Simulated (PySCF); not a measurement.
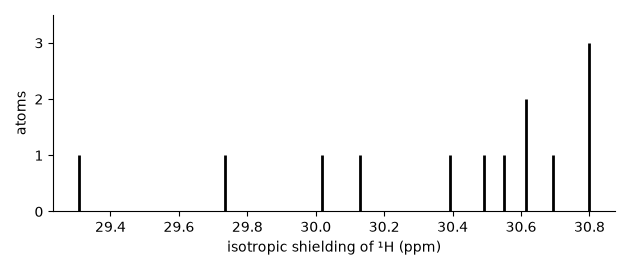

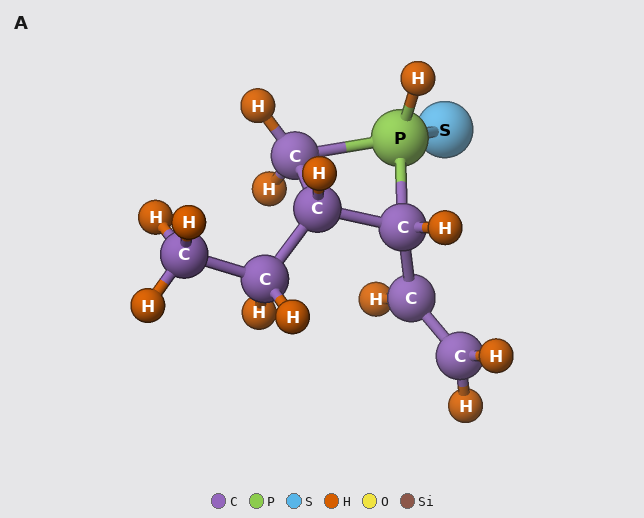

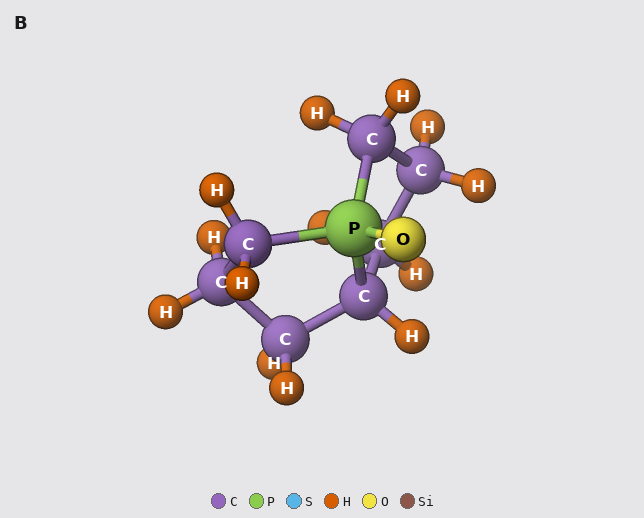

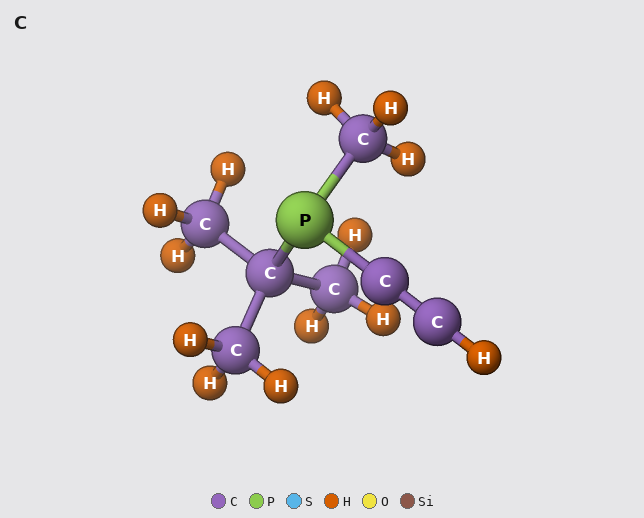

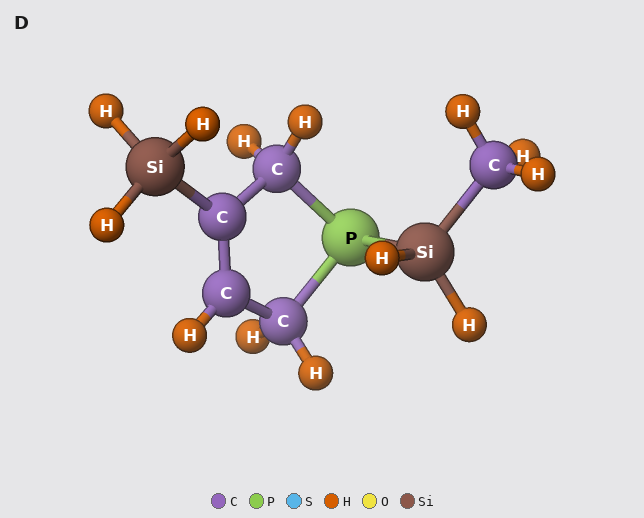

The sticks are computed shieldings of one of the molecules, for one fixed geometry (GFN2-xTB) with near-equal lines merged to their mean. Low shielding means a high chemical shift. Method: GIAO PBE0/pcSseg-1 NMR shielding, non-relativistic, gas phase (PySCF 2.14.0).

**Which molecule gives this pattern?**

C, `C#CP(C)C(C)(C)C`. Its 13 H atoms give lines at 29.31, 29.73, 30.02, 30.13, 30.39, 30.49, 30.55, 30.62 (2 atoms), 30.69, 30.80 (3 atoms) ppm.

The geometry is semi-empirical. Around P, Si such bond lengths and angles can be off by a tenth of an ångström or more and by several degrees, and values that hang on the shape move with them.

Run times: 4 timed runs behind this (PBE0/pcSseg-1 NMR shielding; inputs of 21 to 22 atoms) took 40 to 61 s of wall time each, on one thread of Arm Neoverse V1 or Arm Neoverse V2. The hosts were shared, so the times are rough.
